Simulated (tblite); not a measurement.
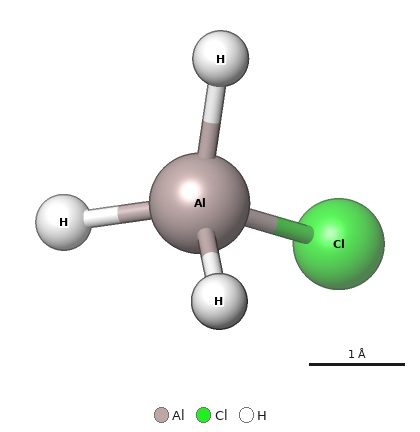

Figure 1. The structure as given in the input (ball-and-stick view, seen at a tilt). Sticks mark near contacts.

# AlH3Cl (charge −1): frequency calculation

The run: frequency calculation of AlH3Cl, charge −1, SMILES [AlH3-][Cl]. Method and program: GFN2-xTB harmonic vibrations, gas phase (tblite 0.8.0).

The program's output
```
mode    cm-1     km/mol
  1     441.5      9.38
  2     481.2     39.98
  3     481.3     40.25
  4     761.8    306.11
  5     762.3    305.43
  6     798.6   1193.90
  7    1457.1    593.75
  8    1459.1    592.90
  9    1531.0    134.34
ZPE 48.891  H(298)-E 61.492  G(298)-E -15.178 kJ/mol  S 257.15 J/(mol K)
```

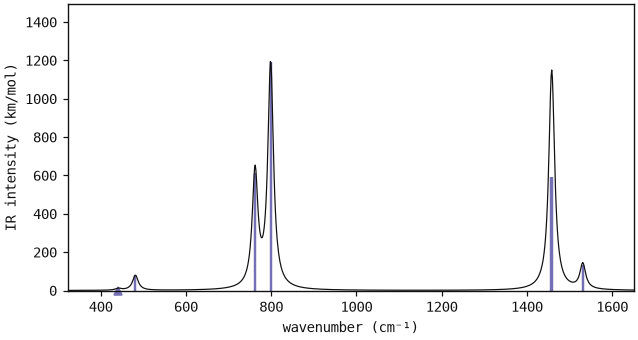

Figure 2. Harmonic infrared spectrum, unscaled: sticks (degenerate modes added up, dark ones marked on the axis) with a Lorentzian envelope of 16 cm⁻¹ full width, scaled to the tallest stick. 9 modes from 442 to 1531 cm⁻¹, none imaginary. The strongest line is at 799 cm⁻¹ (1194 km/mol). All modes, in cm⁻¹ (km/mol): 442 (9.4), 481 (40), 481 (40), 762 (306), 762 (305), 799 (1194), 1457 (594), 1459 (593), 1531 (134).

This output came from the following input.

Input file
```
{"job": {"kind": "ir", "xc": "GFN2-xTB", "basis": "xTB"}, "charge": -1, "multiplicity": 1}
Al    -0.130783     0.011640    -0.009529
Cl     1.959231    -0.141746     0.037248
H     -0.486847     1.526450    -0.414599
H     -0.667447    -0.353943     1.462314
H     -0.656910    -1.036697    -1.109804
```

The first line tells a small driver script what to run in tblite; the rest is the geometry in Å.

Run as:
```bash
OMP_NUM_THREADS=1 python <driver script> task.json out
```

Results in brief

```json
{"quantity": "outcome", "value": "converged"}
{"quantity": "total energy", "value": "−203.5050 eV"}
{"quantity": "zero-point energy", "value": "11.6850 kcal/mol"}
{"quantity": "hardware", "value": "1 CPU thread, shared host"}
{"quantity": "peak memory", "value": "0.19 GiB"}
```

Run time: the GFN2-xTB harmonic vibrations run behind this (5 atoms in its input) took 0.17 s of wall time on one thread of AMD EPYC 7B13. The machine was shared, so the time is rough.
